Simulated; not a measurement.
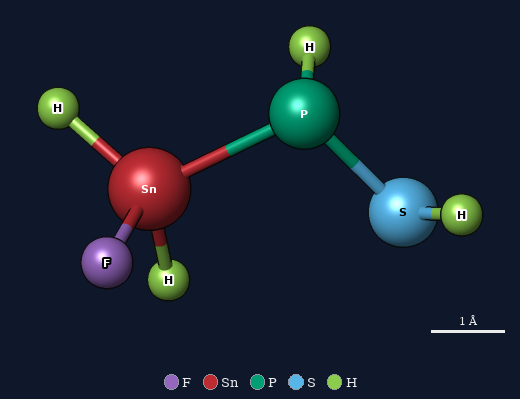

*The structure (ball-and-stick view, seen at a tilt). Sticks mark near contacts.*

## Run report: SnPH₄SF, single-point calculation

System: SnPH₄SF.
Method: RKS B2PLYP/def2-mTZVPP.

The geometry comes from this level: PBE0-D4/def2-TZVP.

Input:
```yaml
crystal:
  periodic: [false, false, false]
  atoms:
    - {symbol: F, position_ang: [-2.241912, 1.009066, 0.752880]}
    - {symbol: Sn, position_ang: [-0.479943, 1.265240, 0.000756]}
    - {symbol: P, position_ang: [0.743302, -0.762853, 0.843231]}
    - {symbol: S, position_ang: [0.566081, -1.979912, -0.832207]}
    - {symbol: H, position_ang: [-0.781938, 1.225903, -1.747339]}
    - {symbol: H, position_ang: [0.061298, 2.735611, 0.655375]}
    - {symbol: H, position_ang: [2.042642, -0.216620, 0.461271]}
    - {symbol: H, position_ang: [0.315952, -3.124982, -0.139839]}
basis:
  gaussian: {orbitals: def2-mTZVPP}
hamiltonian: {xc: {name: B2PLYP}}
accuracy: high
scf: {lower_state_search: off}
smearing: {width: 0.1}
output: {forces: true}
```

Machine: 4 threads of AMD EPYC, 15 GiB of memory available, shared host.

Launch command:
```bash
dft run in.yaml --threads 4 --pin off --events-out ev --progress --plain --max-ram 10444MiB
```

What the program printed:
```
Error: YAML parse error: error: line 17 column 1: unknown field `smearing`, expected one of crystal, accuracy, basis, kpoints, hamiltonian, magnetization, projection, total_charge, correlation, batch, efield, external_charges, scf, relax, neb, saddle, md, ramp, phonons, dielectric, real_time, elastic, magnetic_configurations, gw, evaluate, workflow, output, checkpoint, execution
  --> <input>:17:1
   |
15 | accuracy: high
16 | scf: {lower_state_search: off}
17 | smearing: {width: 0.1}
   | ^ unknown field `smearing`, expected one of crystal, accuracy, basis, kpoints, hamiltonian, magnetization, projection, total_charge, correlation, batch, efield, external_charges, scf, relax, neb, saddle, md, ramp, phonons, dielectric, real_time, elastic, magnetic_configurations, gw, evaluate, workflow, output, checkpoint, execution
18 | output: {forces: true}
   |
```

Outcome:

| quantity | value |
| --- | --- |
| outcome | refused by the program |

What went wrong:

A setting was made wrong on purpose: key. The program refused the input: “YAML parse error: error: line 17 column 1: unknown field `smearing`, expected one of crystal, accuracy, basis, kpoints, hamiltonian, magnetization, projection, total_charge, correlation, batch, efield, external_charges, scf, relax, neb, saddle, md, ramp, phonons, dielectric, real_time, elastic, …”

The run behind this (8 atoms in its input) lasted 0.05 s of wall time on 4 threads of AMD EPYC 9R45. The machine was shared, so the time is rough. The program was a development build.
